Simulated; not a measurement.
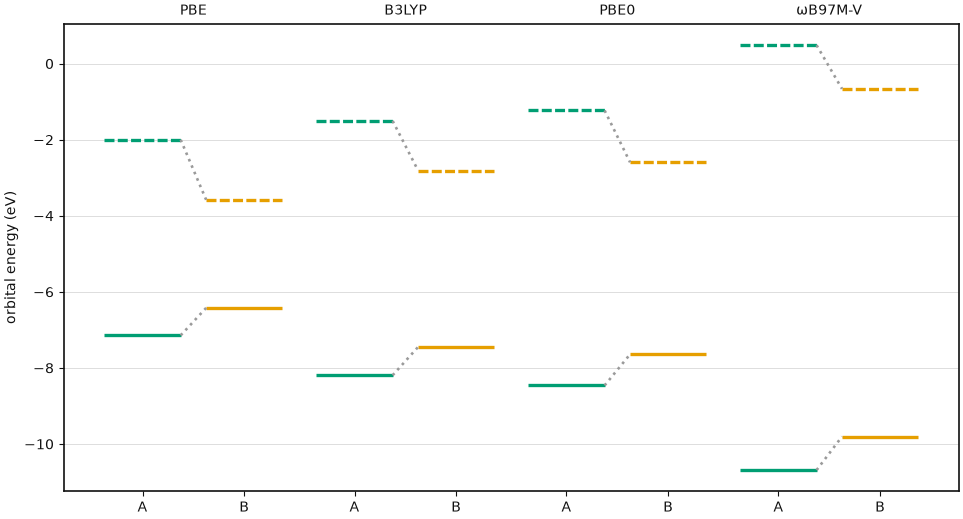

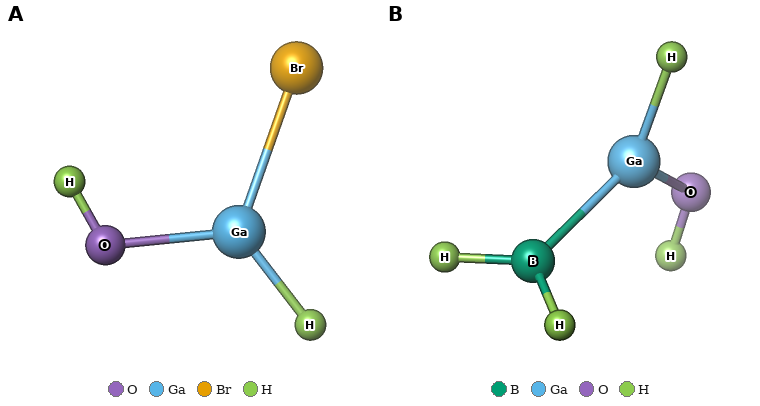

One change: A, GaH₂OBr (SMILES [OH][GaH][Br]), becomes B, GaBH₄O (SMILES [BH2][GaH][OH]). Br on Ga is replaced by BH₂. HOMO (solid) and LUMO (dashed) computed in def2-TZVPP at PBE0-D4/def2-TZVP geometries, both minima by their frequencies, gas phase. Empty levels above zero depend strongly on the basis.

Q: What does the change do to HOMO and LUMO?

A: PBE: the HOMO rises by 0.72 eV, the LUMO falls by 1.58 eV, and the separation goes from 5.14 to 2.84 eV. B3LYP: the HOMO rises by 0.74 eV, the LUMO falls by 1.30 eV, and the separation goes from 6.69 to 4.64 eV. PBE0: the HOMO rises by 0.82 eV, the LUMO falls by 1.36 eV, and the separation goes from 7.23 to 5.05 eV. ωB97M-V: the HOMO rises by 0.88 eV, the LUMO falls by 1.15 eV, and the separation goes from 11.17 to 9.14 eV.

Q: Do the functionals agree on the effect?

A: They agree on the direction for both levels; the HOMO shift lies between 0.72 and 0.88 eV and the LUMO shift between −1.58 and −1.15 eV, while the separations themselves differ by up to 6.3 eV between functionals.
